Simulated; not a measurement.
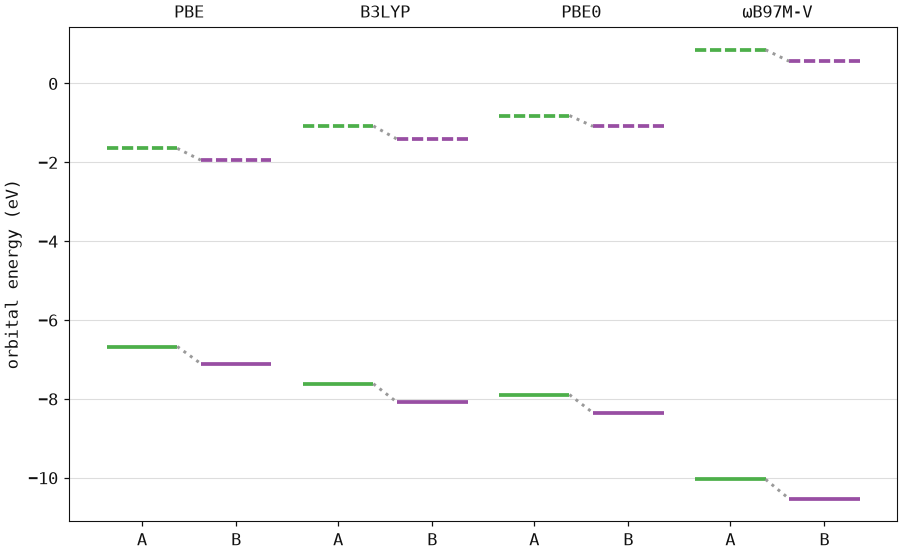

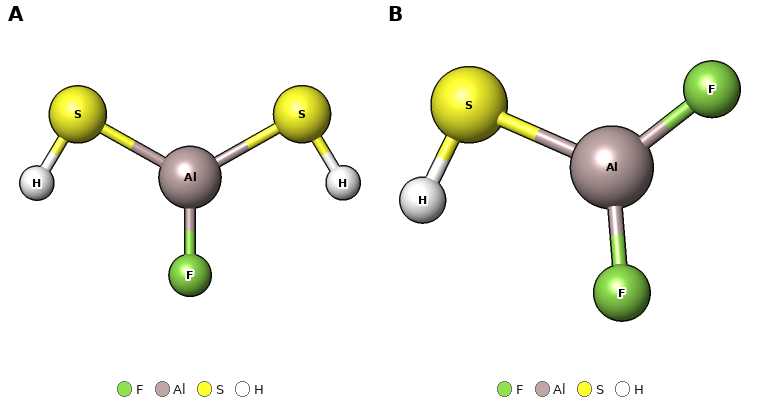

One change: A, AlH₂S₂F (SMILES [F][Al]([SH])[SH]), becomes B, AlHSF₂ (SMILES [F][Al]([F])[SH]). SH on Al is replaced by F. HOMO (solid) and LUMO (dashed) computed in def2-TZVPP at PBE0-D4/def2-TZVP geometries, both minima by their frequencies, gas phase. Empty levels above zero depend strongly on the basis.

### What does the change do to HOMO and LUMO?

PBE: the HOMO falls by 0.43 eV, the LUMO falls by 0.30 eV, and the separation goes from 5.03 to 5.16 eV. B3LYP: the HOMO falls by 0.47 eV, the LUMO falls by 0.33 eV, and the separation goes from 6.54 to 6.67 eV. PBE0: the HOMO falls by 0.46 eV, the LUMO falls by 0.27 eV, and the separation goes from 7.08 to 7.27 eV. ωB97M-V: the HOMO falls by 0.49 eV, the LUMO falls by 0.29 eV, and the separation goes from 10.89 to 11.10 eV.

### Do the functionals agree on the effect?

They agree on the direction for both levels; the HOMO shift lies between −0.49 and −0.43 eV and the LUMO shift between −0.33 and −0.27 eV, while the separations themselves differ by up to 5.9 eV between functionals.
